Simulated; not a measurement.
# Molecular dynamics, with input and output: C$_{2}$H$_{8}$BFO (part 1 of 3)

- system: C$_{2}$H$_{8}$BFO
- method: RHF/6-31G*

It belongs to a series of runs on one base structure; here: dynamics from the highest image of the converged band.

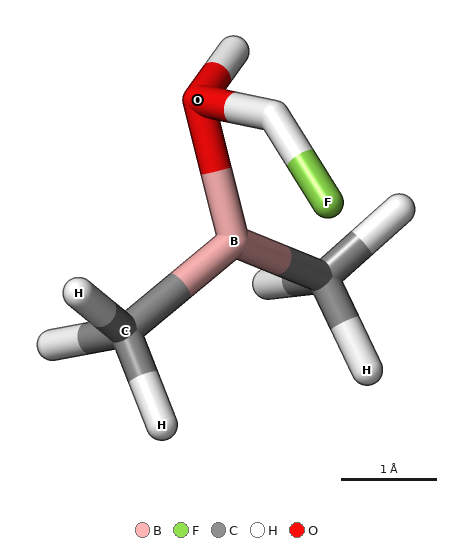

*The input geometry (stick view, seen at a tilt).*

### The input
```yaml
crystal:
  periodic: [false, false, false]
  atoms:
    - { symbol: B, position_ang: [-0.019307, 0.369079, -0.051482] }
    - { symbol: F, position_ang: [-0.147193, -0.206334, 1.548021] }
    - { symbol: C, position_ang: [1.396761, -0.066691, -0.623394] }
    - { symbol: H, position_ang: [1.422512, -1.13058, -0.840469] }
    - { symbol: H, position_ang: [1.606078, 0.450467, -1.558876] }
    - { symbol: H, position_ang: [2.218658, 0.142563, 0.059378] }
    - { symbol: C, position_ang: [-1.384494, 0.038801, -0.778493] }
    - { symbol: H, position_ang: [-1.487247, -1.025861, -0.970466] }
    - { symbol: H, position_ang: [-2.248042, 0.359427, -0.203012] }
    - { symbol: H, position_ang: [-1.428854, 0.544001, -1.741995] }
    - { symbol: O, position_ang: [-0.029389, 1.732906, 0.646118] }
    - { symbol: H, position_ang: [0.818068, 2.16232, 0.639737] }
    - { symbol: H, position_ang: [-0.117149, 0.926402, 1.541835] }
basis:
  gaussian: { orbitals: "6-31G*" }
hamiltonian:
  xc: hf
md:
  timestep: 0.5
  n_steps: 200
  ensemble: nve
  temperature: 300.0
  initial_velocities: maxwell_boltzmann
  seed: 10709
```

Machine: 1 thread of Arm Neoverse V2, 24 GiB of memory available, shared host.

Launched with:
```bash
dft run input.yaml --threads 1 --pin off --max-ram 2048MiB --backend cpu --events-out ev --progress --plain --runs-dir out
```

### Log
```
Engine: dft, aarch64-unknown-linux-gnu
Functional definition: HF
  exchange = exact_x
  correlation = 0
1038 factors; integrals over basis functions are off by at most 5.2e-4 eV
mean field evaluation 1: about -7599.2480 eV, gradient 3.9e1 eV
mean field evaluation 2: about -7599.3049 eV, gradient 3.9e1 eV
mean field evaluation 4: about -7602.6503 eV, gradient 3.4e0 eV
mean field evaluation 8: about -7602.6877 eV, gradient 9.3e-5 eV
mean field -7602.68767110 eV, -279.3936186262 hartree, gradient 1.2e-5 eV, S^2 0.000000; 0 other end points of the search recorded, 0 dependent functions left out
the calculation of the forces begins
reference -7602.68767110 eV, -279.3936186262 hartree; 21, 21 occupied and 70, 70 virtual orbitals, 1038 factors
md step     0: t =     0.00 fs  T =   300.0 K  F+E_penalty+E_count = -7602.68767110 eV  E_kin = 0.426558 eV  conserved = -7602.26111311 eV  (32 SCF iters)
these checks for a lower state are left out or cut short: starts, cluster_reference, orbital_swaps, neighbouring_geometries, increment
1038 factors; integrals over basis functions are off by at most 5.2e-4 eV
mean field evaluation 16: about -7602.6815 eV, gradient 7.2e-4 eV
mean field -7602.68154583 eV, -279.3933935267 hartree, gradient 1.5e-5 eV, S^2 0.000000; 0 other end points of the search recorded, 0 dependent functions left out
the calculation of the forces begins
reference -7602.68154583 eV, -279.3933935267 hartree; 21, 21 occupied and 70, 70 virtual orbitals, 1038 factors
md step     1: t =     0.50 fs  T =   295.8 K  F+E_penalty+E_count = -7602.68154583 eV  E_kin = 0.420535 eV  conserved = -7602.26101083 eV  (32 SCF iters)
[... from here on the SCF iterations and repeated set-up lines of each step are left out, up to the last step ...]
md step     2: t =     1.00 fs  T =   284.2 K  F+E_penalty+E_count = -7602.66476443 eV  E_kin = 0.404025 eV  conserved = -7602.26073942 eV  (32 SCF iters)
md step     3: t =     1.50 fs  T =   268.1 K  F+E_penalty+E_count = -7602.64153954 eV  E_kin = 0.381148 eV  conserved = -7602.26039115 eV  (32 SCF iters)
md step     4: t =     2.00 fs  T =   251.2 K  F+E_penalty+E_count = -7602.61726467 eV  E_kin = 0.357171 eV  conserved = -7602.26009364 eV  (32 SCF iters)
md step     5: t =     2.50 fs  T =   236.7 K  F+E_penalty+E_count = -7602.59655742 eV  E_kin = 0.336606 eV  conserved = -7602.25995102 eV  (25 SCF iters)
md step     6: t =     3.00 fs  T =   226.2 K  F+E_penalty+E_count = -7602.58166415 eV  E_kin = 0.321671 eV  conserved = -7602.25999305 eV  (25 SCF iters)
md step     7: t =     3.50 fs  T =   219.3 K  F+E_penalty+E_count = -7602.57199414 eV  E_kin = 0.311831 eV  conserved = -7602.26016350 eV  (25 SCF iters)
md step     8: t =     4.00 fs  T =   214.2 K  F+E_penalty+E_count = -7602.56496071 eV  E_kin = 0.304605 eV  conserved = -7602.26035571 eV  (32 SCF iters)
md step     9: t =     4.50 fs  T =   209.0 K  F+E_penalty+E_count = -7602.55760171 eV  E_kin = 0.297131 eV  conserved = -7602.26047029 eV  (32 SCF iters)
md step    10: t =     5.00 fs  T =   202.3 K  F+E_penalty+E_count = -7602.54811264 eV  E_kin = 0.287653 eV  conserved = -7602.26045919 eV  (32 SCF iters)
md step    11: t =     5.50 fs  T =   194.3 K  F+E_penalty+E_count = -7602.53661671 eV  E_kin = 0.276281 eV  conserved = -7602.26033594 eV  (32 SCF iters)
md step    12: t =     6.00 fs  T =   186.3 K  F+E_penalty+E_count = -7602.52499130 eV  E_kin = 0.264835 eV  conserved = -7602.26015622 eV  (32 SCF iters)
md step    13: t =     6.50 fs  T =   180.1 K  F+E_penalty+E_count = -7602.51601929 eV  E_kin = 0.256030 eV  conserved = -7602.25998899 eV  (32 SCF iters)
md step    14: t =     7.00 fs  T =   177.5 K  F+E_penalty+E_count = -7602.51231783 eV  E_kin = 0.252427 eV  conserved = -7602.25989036 eV  (25 SCF iters)
md step    15: t =     7.50 fs  T =   179.7 K  F+E_penalty+E_count = -7602.51544402 eV  E_kin = 0.255552 eV  conserved = -7602.25989163 eV  (25 SCF iters)
md step    16: t =     8.00 fs  T =   186.6 K  F+E_penalty+E_count = -7602.52538447 eV  E_kin = 0.265387 eV  conserved = -7602.25999752 eV  (32 SCF iters)
md step    17: t =     8.50 fs  T =   197.1 K  F+E_penalty+E_count = -7602.54047044 eV  E_kin = 0.280281 eV  conserved = -7602.26018953 eV  (32 SCF iters)
md step    18: t =     9.00 fs  T =   209.1 K  F+E_penalty+E_count = -7602.55767744 eV  E_kin = 0.297249 eV  conserved = -7602.26042891 eV  (32 SCF iters)
md step    19: t =     9.50 fs  T =   219.8 K  F+E_penalty+E_count = -7602.57325489 eV  E_kin = 0.312595 eV  conserved = -7602.26066035 eV  (32 SCF iters)
md step    20: t =    10.00 fs  T =   227.0 K  F+E_penalty+E_count = -7602.58361300 eV  E_kin = 0.322793 eV  conserved = -7602.26082002 eV  (32 SCF iters)
md step    21: t =    10.50 fs  T =   228.9 K  F+E_penalty+E_count = -7602.58632443 eV  E_kin = 0.325472 eV  conserved = -7602.26085218 eV  (33 SCF iters)
md step    22: t =    11.00 fs  T =   225.2 K  F+E_penalty+E_count = -7602.58097831 eV  E_kin = 0.320247 eV  conserved = -7602.26073178 eV  (32 SCF iters)
md step    23: t =    11.50 fs  T =   217.4 K  F+E_penalty+E_count = -7602.56953574 eV  E_kin = 0.309050 eV  conserved = -7602.26048541 eV  (32 SCF iters)
md step    24: t =    12.00 fs  T =   208.0 K  F+E_penalty+E_count = -7602.55588535 eV  E_kin = 0.295692 eV  conserved = -7602.26019351 eV  (32 SCF iters)
md step    25: t =    12.50 fs  T =   200.2 K  F+E_penalty+E_count = -7602.54458408 eV  E_kin = 0.284620 eV  conserved = -7602.25996415 eV  (32 SCF iters)
md step    26: t =    13.00 fs  T =   196.4 K  F+E_penalty+E_count = -7602.53920320 eV  E_kin = 0.279320 eV  conserved = -7602.25988305 eV  (32 SCF iters)
md step    27: t =    13.50 fs  T =   197.7 K  F+E_penalty+E_count = -7602.54102478 eV  E_kin = 0.281055 eV  conserved = -7602.25997026 eV  (32 SCF iters)
md step    28: t =    14.00 fs  T =   202.9 K  F+E_penalty+E_count = -7602.54873639 eV  E_kin = 0.288565 eV  conserved = -7602.26017096 eV  (32 SCF iters)
md step    29: t =    14.50 fs  T =   210.2 K  F+E_penalty+E_count = -7602.55926196 eV  E_kin = 0.298876 eV  conserved = -7602.26038601 eV  (32 SCF iters)
md step    30: t =    15.00 fs  T =   217.2 K  F+E_penalty+E_count = -7602.56927852 eV  E_kin = 0.308758 eV  conserved = -7602.26052065 eV  (32 SCF iters)
md step    31: t =    15.50 fs  T =   222.4 K  F+E_penalty+E_count = -7602.57669189 eV  E_kin = 0.316170 eV  conserved = -7602.26052185 eV  (32 SCF iters)
md step    32: t =    16.00 fs  T =   225.8 K  F+E_penalty+E_count = -7602.58148165 eV  E_kin = 0.321089 eV  conserved = -7602.26039275 eV  (32 SCF iters)
md step    33: t =    16.50 fs  T =   228.9 K  F+E_penalty+E_count = -7602.58567537 eV  E_kin = 0.325491 eV  conserved = -7602.26018451 eV  (32 SCF iters)
md step    34: t =    17.00 fs  T =   233.9 K  F+E_penalty+E_count = -7602.59256003 eV  E_kin = 0.332585 eV  conserved = -7602.25997497 eV  (32 SCF iters)
md step    35: t =    17.50 fs  T =   243.1 K  F+E_penalty+E_count = -7602.60545978 eV  E_kin = 0.345617 eV  conserved = -7602.25984230 eV  (32 SCF iters)
md step    36: t =    18.00 fs  T =   257.9 K  F+E_penalty+E_count = -7602.62649772 eV  E_kin = 0.366657 eV  conserved = -7602.25984064 eV  (32 SCF iters)
md step    37: t =    18.50 fs  T =   278.3 K  F+E_penalty+E_count = -7602.65573140 eV  E_kin = 0.395747 eV  conserved = -7602.25998413 eV  (31 SCF iters)
md step    38: t =    19.00 fs  T =   302.9 K  F+E_penalty+E_count = -7602.69092626 eV  E_kin = 0.430685 eV  conserved = -7602.26024140 eV  (32 SCF iters)
md step    39: t =    19.50 fs  T =   328.8 K  F+E_penalty+E_count = -7602.72804935 eV  E_kin = 0.467505 eV  conserved = -7602.26054386 eV  (32 SCF iters)
md step    40: t =    20.00 fs  T =   352.7 K  F+E_penalty+E_count = -7602.76235781 eV  E_kin = 0.501554 eV  conserved = -7602.26080353 eV  (32 SCF iters)
md step    41: t =    20.50 fs  T =   371.9 K  F+E_penalty+E_count = -7602.78978692 eV  E_kin = 0.528848 eV  conserved = -7602.26093931 eV  (32 SCF iters)
md step    42: t =    21.00 fs  T =   384.9 K  F+E_penalty+E_count = -7602.80822205 eV  E_kin = 0.547317 eV  conserved = -7602.26090479 eV  (33 SCF iters)
md step    43: t =    21.50 fs  T =   392.1 K  F+E_penalty+E_count = -7602.81821249 eV  E_kin = 0.557502 eV  conserved = -7602.26071034 eV  (32 SCF iters)
md step    44: t =    22.00 fs  T =   395.5 K  F+E_penalty+E_count = -7602.82279083 eV  E_kin = 0.562363 eV  conserved = -7602.26042767 eV  (32 SCF iters)
md step    45: t =    22.50 fs  T =   398.2 K  F+E_penalty+E_count = -7602.82634940 eV  E_kin = 0.566183 eV  conserved = -7602.26016652 eV  (32 SCF iters)
md step    46: t =    23.00 fs  T =   402.9 K  F+E_penalty+E_count = -7602.83295009 eV  E_kin = 0.572924 eV  conserved = -7602.26002654 eV  (32 SCF iters)
md step    47: t =    23.50 fs  T =   411.3 K  F+E_penalty+E_count = -7602.84479679 eV  E_kin = 0.584747 eV  conserved = -7602.26004963 eV  (32 SCF iters)
md step    48: t =    24.00 fs  T =   423.0 K  F+E_penalty+E_count = -7602.86159289 eV  E_kin = 0.601392 eV  conserved = -7602.26020065 eV  (32 SCF iters)
md step    49: t =    24.50 fs  T =   436.5 K  F+E_penalty+E_count = -7602.88106381 eV  E_kin = 0.620672 eV  conserved = -7602.26039158 eV  (32 SCF iters)
md step    50: t =    25.00 fs  T =   449.9 K  F+E_penalty+E_count = -7602.90029317 eV  E_kin = 0.639764 eV  conserved = -7602.26052958 eV  (32 SCF iters)
md step    51: t =    25.50 fs  T =   461.8 K  F+E_penalty+E_count = -7602.91715018 eV  E_kin = 0.656591 eV  conserved = -7602.26055880 eV  (32 SCF iters)
md step    52: t =    26.00 fs  T =   471.7 K  F+E_penalty+E_count = -7602.93117123 eV  E_kin = 0.670696 eV  conserved = -7602.26047526 eV  (32 SCF iters)
md step    53: t =    26.50 fs  T =   480.6 K  F+E_penalty+E_count = -7602.94365007 eV  E_kin = 0.683334 eV  conserved = -7602.26031638 eV  (32 SCF iters)
md step    54: t =    27.00 fs  T =   490.2 K  F+E_penalty+E_count = -7602.95707384 eV  E_kin = 0.696934 eV  conserved = -7602.26013977 eV  (32 SCF iters)
md step    55: t =    27.50 fs  T =   502.3 K  F+E_penalty+E_count = -7602.97422429 eV  E_kin = 0.714221 eV  conserved = -7602.26000361 eV  (32 SCF iters)
md step    56: t =    28.00 fs  T =   518.6 K  F+E_penalty+E_count = -7602.99725848 eV  E_kin = 0.737306 eV  conserved = -7602.25995201 eV  (32 SCF iters)
md step    57: t =    28.50 fs  T =   539.4 K  F+E_penalty+E_count = -7603.02699985 eV  E_kin = 0.766992 eV  conserved = -7602.26000773 eV  (32 SCF iters)
md step    58: t =    29.00 fs  T =   564.3 K  F+E_penalty+E_count = -7603.06257460 eV  E_kin = 0.802407 eV  conserved = -7602.26016752 eV  (32 SCF iters)
md step    59: t =    29.50 fs  T =   591.5 K  F+E_penalty+E_count = -7603.10146518 eV  E_kin = 0.841063 eV  conserved = -7602.26040169 eV  (32 SCF iters)
md step    60: t =    30.00 fs  T =   618.4 K  F+E_penalty+E_count = -7603.13999200 eV  E_kin = 0.879336 eV  conserved = -7602.26065643 eV  (32 SCF iters)
md step    61: t =    30.50 fs  T =   642.3 K  F+E_penalty+E_count = -7603.17417348 eV  E_kin = 0.913311 eV  conserved = -7602.26086252 eV  (32 SCF iters)
md step    62: t =    31.00 fs  T =   661.0 K  F+E_penalty+E_count = -7603.20081774 eV  E_kin = 0.939865 eV  conserved = -7602.26095260 eV  (32 SCF iters)
md step    63: t =    31.50 fs  T =   673.5 K  F+E_penalty+E_count = -7603.21856686 eV  E_kin = 0.957680 eV  conserved = -7602.26088645 eV  (33 SCF iters)
md step    64: t =    32.00 fs  T =   680.7 K  F+E_penalty+E_count = -7603.22849622 eV  E_kin = 0.967820 eV  conserved = -7602.26067651 eV  (32 SCF iters)
md step    65: t =    32.50 fs  T =   684.7 K  F+E_penalty+E_count = -7603.23389215 eV  E_kin = 0.973496 eV  conserved = -7602.26039614 eV  (32 SCF iters)
md step    66: t =    33.00 fs  T =   688.5 K  F+E_penalty+E_count = -7603.23910605 eV  E_kin = 0.978950 eV  conserved = -7602.26015562 eV  (32 SCF iters)
md step    67: t =    33.50 fs  T =   694.7 K  F+E_penalty+E_count = -7603.24786043 eV  E_kin = 0.987808 eV  conserved = -7602.26005210 eV  (32 SCF iters)
md step    68: t =    34.00 fs  T =   704.5 K  F+E_penalty+E_count = -7603.26176815 eV  E_kin = 1.001648 eV  conserved = -7602.26011991 eV  (32 SCF iters)
md step    69: t =    34.50 fs  T =   717.0 K  F+E_penalty+E_count = -7603.27980613 eV  E_kin = 1.019492 eV  conserved = -7602.26031429 eV  (32 SCF iters)
md step    70: t =    35.00 fs  T =   730.3 K  F+E_penalty+E_count = -7603.29899201 eV  E_kin = 1.038455 eV  conserved = -7602.26053726 eV  (32 SCF iters)
md step    71: t =    35.50 fs  T =   742.1 K  F+E_penalty+E_count = -7603.31587959 eV  E_kin = 1.055192 eV  conserved = -7602.26068721 eV  (32 SCF iters)
md step    72: t =    36.00 fs  T =   750.7 K  F+E_penalty+E_count = -7603.32813006 eV  E_kin = 1.067428 eV  conserved = -7602.26070189 eV  (32 SCF iters)
md step    73: t =    36.50 fs  T =   756.0 K  F+E_penalty+E_count = -7603.33549895 eV  E_kin = 1.074923 eV  conserved = -7602.26057589 eV  (32 SCF iters)
md step    74: t =    37.00 fs  T =   759.3 K  F+E_penalty+E_count = -7603.33993651 eV  E_kin = 1.079580 eV  conserved = -7602.26035626 eV  (32 SCF iters)
md step    75: t =    37.50 fs  T =   762.9 K  F+E_penalty+E_count = -7603.34486219 eV  E_kin = 1.084740 eV  conserved = -7602.26012246 eV  (32 SCF iters)
md step    76: t =    38.00 fs  T =   769.4 K  F+E_penalty+E_count = -7603.35392234 eV  E_kin = 1.093964 eV  conserved = -7602.25995878 eV  (32 SCF iters)
md step    77: t =    38.50 fs  T =   780.5 K  F+E_penalty+E_count = -7603.36966215 eV  E_kin = 1.109735 eV  conserved = -7602.25992691 eV  (32 SCF iters)
md step    78: t =    39.00 fs  T =   796.5 K  F+E_penalty+E_count = -7603.39255548 eV  E_kin = 1.132511 eV  conserved = -7602.26004490 eV  (32 SCF iters)
md step    79: t =    39.50 fs  T =   816.1 K  F+E_penalty+E_count = -7603.42072463 eV  E_kin = 1.160444 eV  conserved = -7602.26028016 eV  (32 SCF iters)
md step    80: t =    40.00 fs  T =   836.9 K  F+E_penalty+E_count = -7603.45044775 eV  E_kin = 1.189885 eV  conserved = -7602.26056228 eV  (32 SCF iters)
md step    81: t =    40.50 fs  T =   855.5 K  F+E_penalty+E_count = -7603.47726537 eV  E_kin = 1.216459 eV  conserved = -7602.26080680 eV  (32 SCF iters)
md step    82: t =    41.00 fs  T =   869.5 K  F+E_penalty+E_count = -7603.49731186 eV  E_kin = 1.236371 eV  conserved = -7602.26094083 eV  (32 SCF iters)
md step    83: t =    41.50 fs  T =   877.4 K  F+E_penalty+E_count = -7603.50845964 eV  E_kin = 1.247535 eV  conserved = -7602.26092480 eV  (32 SCF iters)
md step    84: t =    42.00 fs  T =   879.2 K  F+E_penalty+E_count = -7603.51093496 eV  E_kin = 1.250169 eV  conserved = -7602.26076556 eV  (33 SCF iters)
md step    85: t =    42.50 fs  T =   876.8 K  F+E_penalty+E_count = -7603.50719598 eV  E_kin = 1.246677 eV  conserved = -7602.26051897 eV  (32 SCF iters)
md step    86: t =    43.00 fs  T =   872.6 K  F+E_penalty+E_count = -7603.50104876 eV  E_kin = 1.240774 eV  conserved = -7602.26027487 eV  (32 SCF iters)
md step    87: t =    43.50 fs  T =   869.4 K  F+E_penalty+E_count = -7603.49624935 eV  E_kin = 1.236126 eV  conserved = -7602.26012372 eV  (32 SCF iters)
md step    88: t =    44.00 fs  T =   868.6 K  F+E_penalty+E_count = -7603.49511349 eV  E_kin = 1.234998 eV  conserved = -7602.26011575 eV  (32 SCF iters)
md step    89: t =    44.50 fs  T =   870.3 K  F+E_penalty+E_count = -7603.49774527 eV  E_kin = 1.237508 eV  conserved = -7602.26023759 eV  (32 SCF iters)
md step    90: t =    45.00 fs  T =   873.4 K  F+E_penalty+E_count = -7603.50223887 eV  E_kin = 1.241818 eV  conserved = -7602.26042100 eV  (32 SCF iters)
md step    91: t =    45.50 fs  T =   875.7 K  F+E_penalty+E_count = -7603.50571994 eV  E_kin = 1.245141 eV  conserved = -7602.26057915 eV  (32 SCF iters)
md step    92: t =    46.00 fs  T =   875.6 K  F+E_penalty+E_count = -7603.50568338 eV  E_kin = 1.245036 eV  conserved = -7602.26064695 eV  (32 SCF iters)
md step    93: t =    46.50 fs  T =   872.4 K  F+E_penalty+E_count = -7603.50102060 eV  E_kin = 1.240418 eV  conserved = -7602.26060222 eV  (32 SCF iters)
md step    94: t =    47.00 fs  T =   866.4 K  F+E_penalty+E_count = -7603.49239385 eV  E_kin = 1.231930 eV  conserved = -7602.26046416 eV  (32 SCF iters)
md step    95: t =    47.50 fs  T =   859.2 K  F+E_penalty+E_count = -7603.48195933 eV  E_kin = 1.221681 eV  conserved = -7602.26027858 eV  (32 SCF iters)
md step    96: t =    48.00 fs  T =   852.8 K  F+E_penalty+E_count = -7603.47265168 eV  E_kin = 1.212550 eV  conserved = -7602.26010196 eV  (32 SCF iters)
md step    97: t =    48.50 fs  T =   849.1 K  F+E_penalty+E_count = -7603.46728449 eV  E_kin = 1.207297 eV  conserved = -7602.25998760 eV  (32 SCF iters)
md step    98: t =    49.00 fs  T =   849.4 K  F+E_penalty+E_count = -7603.46769342 eV  E_kin = 1.207720 eV  conserved = -7602.25997342 eV  (32 SCF iters)
md step    99: t =    49.50 fs  T =   853.8 K  F+E_penalty+E_count = -7603.47412560 eV  E_kin = 1.214054 eV  conserved = -7602.26007145 eV  (32 SCF iters)
md step   100: t =    50.00 fs  T =   861.4 K  F+E_penalty+E_count = -7603.48504813 eV  E_kin = 1.224786 eV  conserved = -7602.26026168 eV  (32 SCF iters)
md step   101: t =    50.50 fs  T =   870.0 K  F+E_penalty+E_count = -7603.49746544 eV  E_kin = 1.236970 eV  conserved = -7602.26049527 eV  (32 SCF iters)
md step   102: t =    51.00 fs  T =   877.0 K  F+E_penalty+E_count = -7603.50769372 eV  E_kin = 1.246987 eV  conserved = -7602.26070679 eV  (32 SCF iters)
md step   103: t =    51.50 fs  T =   880.2 K  F+E_penalty+E_count = -7603.51239699 eV  E_kin = 1.251565 eV  conserved = -7602.26083219 eV  (32 SCF iters)
md step   104: t =    52.00 fs  T =   878.3 K  F+E_penalty+E_count = -7603.50959722 eV  E_kin = 1.248769 eV  conserved = -7602.26082848 eV  (32 SCF iters)
md step   105: t =    52.50 fs  T =   871.2 K  F+E_penalty+E_count = -7603.49934496 eV  E_kin = 1.238654 eV  conserved = -7602.26069087 eV  (34 SCF iters)
md step   106: t =    53.00 fs  T =   860.4 K  F+E_penalty+E_count = -7603.48378311 eV  E_kin = 1.223322 eV  conserved = -7602.26046121 eV  (32 SCF iters)
```

Cost: the run behind this (13 atoms in its input) took 4.8 min on one thread of Arm Neoverse V2. The machine was shared with other jobs. The program was a development build.
